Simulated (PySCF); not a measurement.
C$_{4}$H$_{15}$AlN$_{2}$

```yaml
atoms:
  - { symbol: C, position_ang: [-0.9593, 1.2935, -0.2354] }
  - { symbol: N, position_ang: [-0.8996, -0.1263, 0.0598] }
  - { symbol: C, position_ang: [-0.9758, -0.9305, -1.1465] }
  - { symbol: C, position_ang: [-1.9733, -0.4931, 0.9654] }
  - { symbol: Al, position_ang: [0.8159, -0.6248, 1.0987] }
  - { symbol: C, position_ang: [2.2961, -0.1639, -0.2087] }
  - { symbol: N, position_ang: [2.2784, 0.9984, 0.7329] }
  - { symbol: H, position_ang: [-1.9279, 1.5822, -0.6586] }
  - { symbol: H, position_ang: [-0.1681, 1.5485, -0.9372] }
  - { symbol: H, position_ang: [-0.7836, 1.8444, 0.6881] }
  - { symbol: H, position_ang: [-0.2111, -0.6080, -1.8499] }
  - { symbol: H, position_ang: [-0.7720, -1.9675, -0.8781] }
  - { symbol: H, position_ang: [-1.9599, -0.8603, -1.6223] }
  - { symbol: H, position_ang: [-2.9593, -0.3201, 0.5211] }
  - { symbol: H, position_ang: [-1.8677, -1.5456, 1.2238] }
  - { symbol: H, position_ang: [-1.8783, 0.0879, 1.8807] }
  - { symbol: H, position_ang: [0.5254, -2.1553, 1.2866] }
  - { symbol: H, position_ang: [0.5154, 0.2152, 2.3933] }
  - { symbol: H, position_ang: [2.0662, 0.2309, -1.2078] }
  - { symbol: H, position_ang: [3.3046, -0.5922, -0.2932] }
  - { symbol: H, position_ang: [2.8419, 0.7595, 1.5440] }
  - { symbol: H, position_ang: [2.6817, 1.8466, 0.3404] }
```

Geometry: GFN2-xTB.

These are results of PySCF 2.14.0, PBE0/pcSseg-1, SCF density, gas phase, non-relativistic, not measurements.

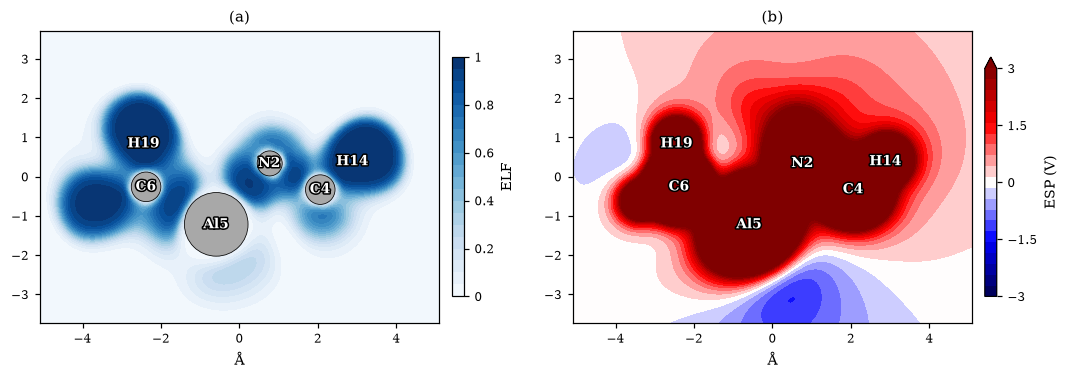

Figure 1. (a) electron localisation function; (b) electrostatic potential on the plane of atoms N2, Al5 and C6. Grey discs cover the atomic cores in the ELF map.

**What does the map show?**

Atoms in the plane: N, C, Al and H.
C–N (1.45 Å): the ELF peaks at about 0.95 between the atoms, as expected for a shared electron pair.
C–Al (2.03 Å): the ELF peaks at about 0.95 between the atoms: a shared but strongly polarised pair.
Al–N (2.07 Å): the ELF peaks at about 0.95 in the valence shell of N, 0.7 Å from its nucleus, and is about 0.75 at the midpoint.
C–H (1.10 Å): the ELF climbs to about 1 towards the hydrogen, as it does in any bond to H (an ordinary covalent bond to hydrogen).
In this plane, outside the dense part of the molecule, the potential is most negative (−1.3 V) near H18, which lies off the plane.

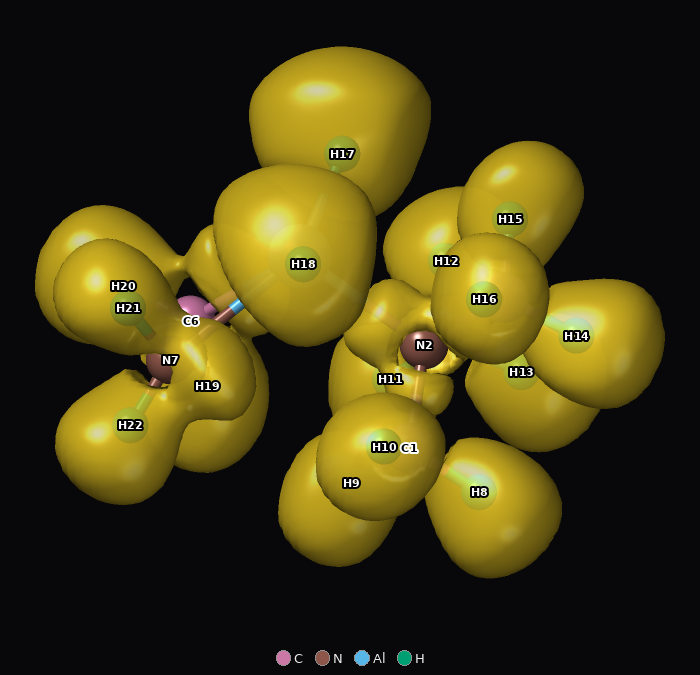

Figure 2. Isosurface of the ELF at 0.75 (yellow), seen from one side. Core shells and regions of very low density are left out.

**Identify the bonds, lone pairs and shells in this picture.**

At this value the surface marks out eleven regions around hydrogen nuclei, one region on N in which the atom's valence shell and bonds are merged, one joined region spread over several atoms (C, H), in which their bonds and any lone pairs are merged and one joined region spread over several atoms (H, N), in which their bonds and any lone pairs are merged.

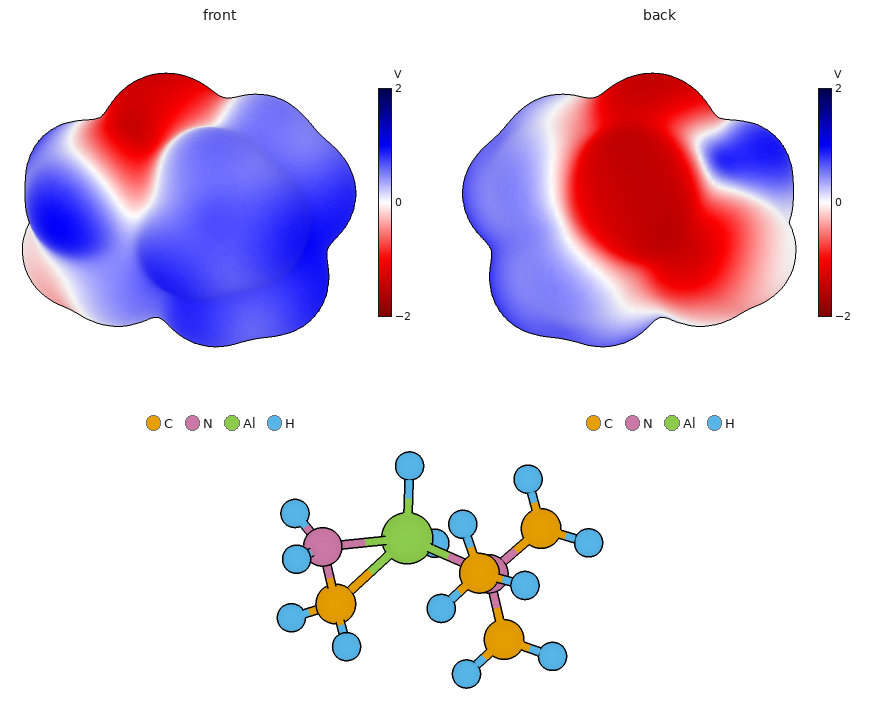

Figure 3. The molecular electrostatic potential painted on the density surface at 0.001 e/bohr³, seen from the front and from behind; red is negative and blue positive. The bare structure is drawn below in the same view.

**Where is the surface potential most negative and most positive?**

The most negative region (about −1.5 V) lies over H17, the most positive (about +1.0 V) over H8, H13, H14 and H22.

**How polar is the molecule by this calculation?**

Its dipole moment is 4.25 D.

Timing: the PBE0/pcSseg-1 NMR shielding run behind this (22 atoms in its input) took 75 s of wall time on one thread of Arm Neoverse N1, with a peak memory of 0.9 GiB. The host was shared with other jobs, which can slow a run.
